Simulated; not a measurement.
# Calculations on CH6S2Si

**1. Relaxation**

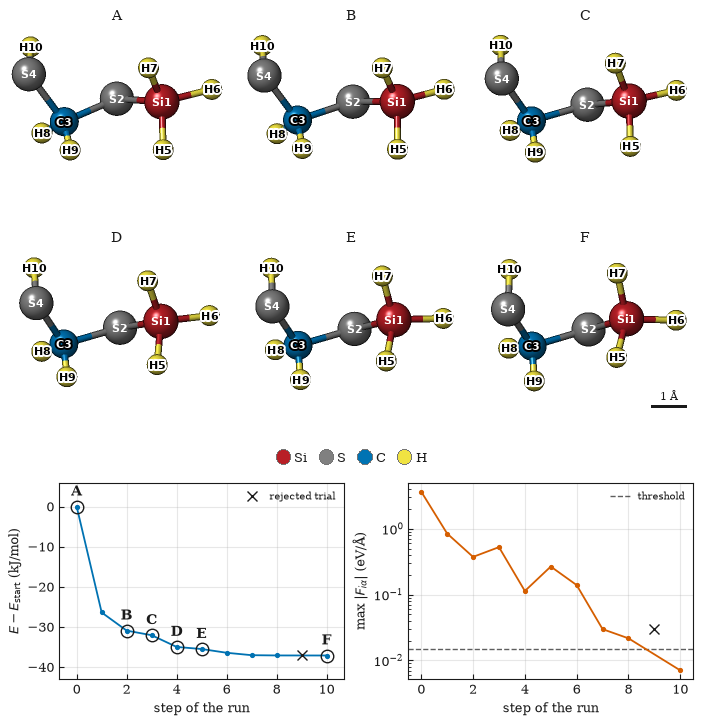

Frames of a relaxation of CH6S2Si, marked on the history of the run. A ball-and-stick model, seen from a free direction.

The run was meant to prepare an end point of a later path (torsion) calculation, from a guessed geometry; whether the relaxed structure still is that end point isn't judged here.

Computed with RKS PBE0-D4/def2-SVP.

Input
```yaml
crystal:
  periodic: [false, false, false]
  atoms:
    - { symbol: Si, position_ang: [-1.2935, 1.0893, -0.3715] }
    - { symbol: S, position_ang: [0.1214, 0.5642, 1.0731] }
    - { symbol: C, position_ang: [0.6045, -1.0755, 0.5229] }
    - { symbol: S, position_ang: [2.0129, -0.9756, -0.7159] }
    - { symbol: H, position_ang: [-2.3552, 0.0474, -0.4757] }
    - { symbol: H, position_ang: [-1.9805, 2.4195, 0.0413] }
    - { symbol: H, position_ang: [-0.6605, 1.3093, -1.6979] }
    - { symbol: H, position_ang: [1.0807, -1.5883, 1.3982] }
    - { symbol: H, position_ang: [-0.2021, -1.6463, 0.2021] }
    - { symbol: H, position_ang: [2.7554, -0.1952, 0.0263] }
basis:
  gaussian: { orbitals: def2-SVP }
hamiltonian:
  xc: pbe0
  dispersion: d4
relax:
  f_tol: 0.015
  max_steps: 40
```

Run as
```bash
dft run input.yaml --threads 2 --pin off --max-ram 3072MiB --backend cpu --events-out ev --progress --plain --runs-dir out
```

### Describe the path.

After 9 accepted moves (10 points after the start) the energy has fallen by 37.1 kJ/mol. Largest force component: 3.7 eV/Å at the start, 0.007 eV/Å at the end. The line search rejected the trial step at point 9 of the run, counted from 0. H5 moves most after the best rigid fit: 0.71 Å. Largest moves by element: H 0.71 Å, S 0.58 Å, C 0.22 Å, Si 0.17 Å. Near-neighbour distances that change, for instance: C3–S4 1.878 → 1.811 Å, Si1–S2 2.089 → 2.154 Å, C3–H9 1.039 → 1.101 Å, Si1–H6 1.553 → 1.492 Å. Bond angles that change, for instance: S4–C3–H9 114.1° → 105.1°, S4–C3–H8 102.8° → 111.0°, S2–C3–S4 110.8° → 116.7°. Among other motions, groups turn about S2–C3 by about 30°. From step 0 to 2: S2 moves most (0.12 Å), energy −30.9 kJ/mol. From step 2 to 3: H10 moves most (0.20 Å), energy −1.15 kJ/mol. From step 3 to 4: H5 moves most (0.20 Å), energy −2.92 kJ/mol. From step 4 to 5: H5 moves most (0.20 Å), energy −0.52 kJ/mol. From step 5 to 10: H10 moves most (0.17 Å), energy −1.61 kJ/mol.

| step | E − E(0), kJ/mol | largest force component, eV/Å | note |
| --- | --- | --- | --- |
| 0 | 0.00 | 3.6657 |  |
| 1 | -26.39 | 0.8465 |  |
| 2 | -30.91 | 0.3739 |  |
| 3 | -32.06 | 0.5264 |  |
| 4 | -34.97 | 0.1134 |  |
| 5 | -35.50 | 0.2668 |  |
| 6 | -36.43 | 0.1393 |  |
| 7 | -37.03 | 0.0298 |  |
| 8 | -37.10 | 0.0216 |  |
| 9 | -37.09 | 0.0298 | rejected |
| 10 | -37.11 | 0.0070 |  |

**2. Relaxation**

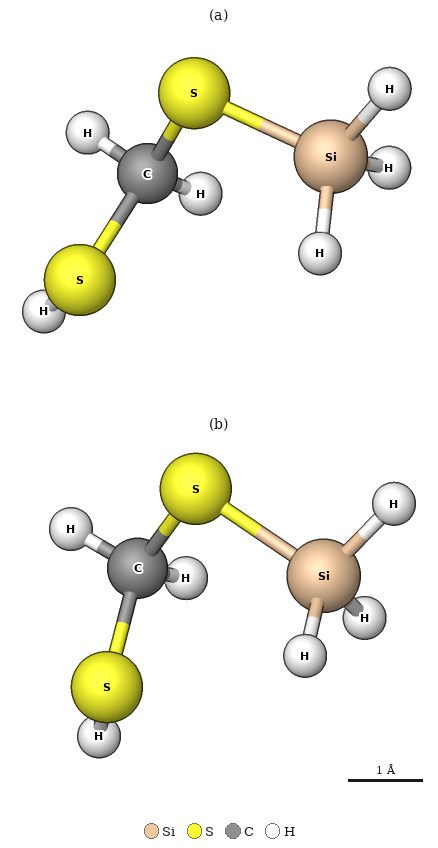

The structure of CH6S2Si before (top) and after (bottom) a relaxation, at one scale.

A ball-and-stick model, seen at a tilt.

The run was meant to prepare an end point of a later path (torsion) calculation, from a guessed geometry; whether the relaxed structure still is that end point isn't judged here.

All numbers below come from an electronic-structure code, RKS PBE0-D4/def2-SVP. Settings: no spin polarisation; force threshold 0.015 eV/Å; at most 40 steps.

Question: Summarise the run.

Answer: An H atom moves most after the best rigid fit: 0.78 Å. Largest moves by element: H 0.78 Å, S 0.37 Å, C 0.24 Å, Si 0.17 Å. Among the contacts that change: S–Si 2.089 → 2.157 Å, H–Si 1.553 → 1.492 Å, C–H 1.039 → 1.100 Å, C–S 1.878 → 1.821 Å. Among the angles between lasting bonds that change: S–C–H 102.8° → 111.0°, S–Si–H 109.3° → 104.1°, S–C–H 114.1° → 110.0°. Among other motions, groups turn about C–S by about 25°, C–S by about 20°. The energy falls by 6.97 kcal/mol in 11 geometry steps. Largest force component: 3.3 eV/Å at the start, 0.0067 eV/Å at the end. The forces were under the threshold at step 8 (counted from 0), but the run went on from there. Cost: 11 s on 2 threads of AMD EPYC 9R45 96-Core Processor (Zen 5) (shared host), peak memory 0.23 GiB.

**3. Path**

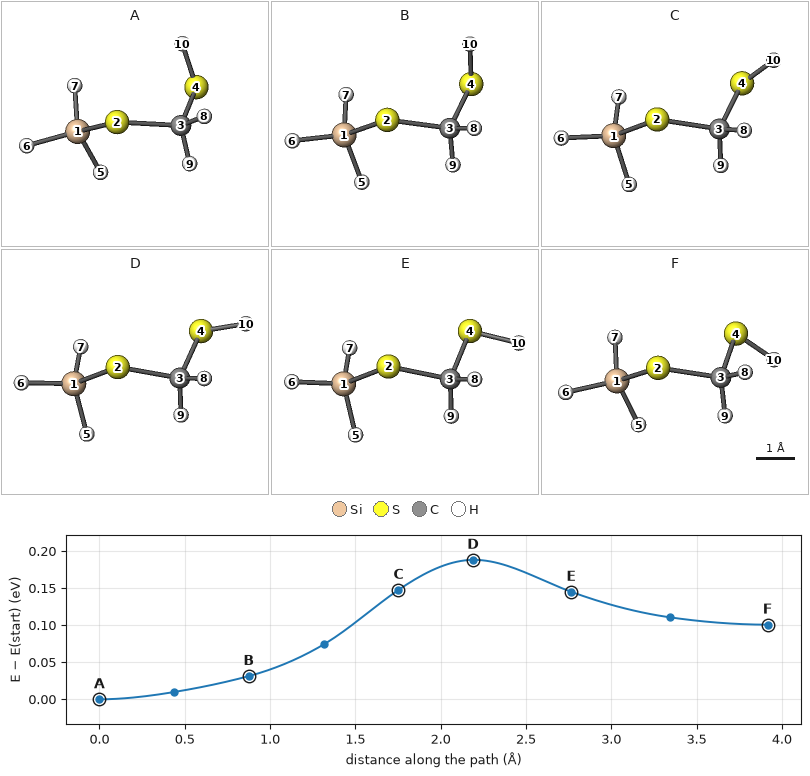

A nudged-elastic-band calculation for CH$_{6}$S$_{2}$Si. Images are numbered from 0 (start) to 8 (end). Frames A to F are images 0, 2, 4, 5, 6, 8. Style: ball-and-stick. Shown at a tilt.

Computed with an electronic-structure code, RKS PBE0-D4/def2-SVP. Run with 7 movable images; climbing image; force threshold 0.05 eV/Å; iteration limit 60; starting path through a guess of the saddle point.

What happens along the path, and what is the barrier?

The motion is a rotation about the C3–S4 bond by about 145°. No bond forms or breaks between the ends. Among the angles between lasting bonds that change up to the highest image: S4–C3–H9 105.1° → 110.0°, S2–C3–S4 116.7° → 114.4°. Forward barrier 0.188 eV, backward barrier 0.088 eV, with image 5 at the top; the reaction energy is +0.101 eV. The band converged in 8 iterations, with a climbing image at the top. At the top, the vibrational analysis gives one imaginary mode (238i cm⁻¹), as a transition state must have.

Cost: 52 s on 2 threads of AMD EPYC 9R45 96-Core Processor (Zen 5), on a shared host, peak memory 0.24 GiB.
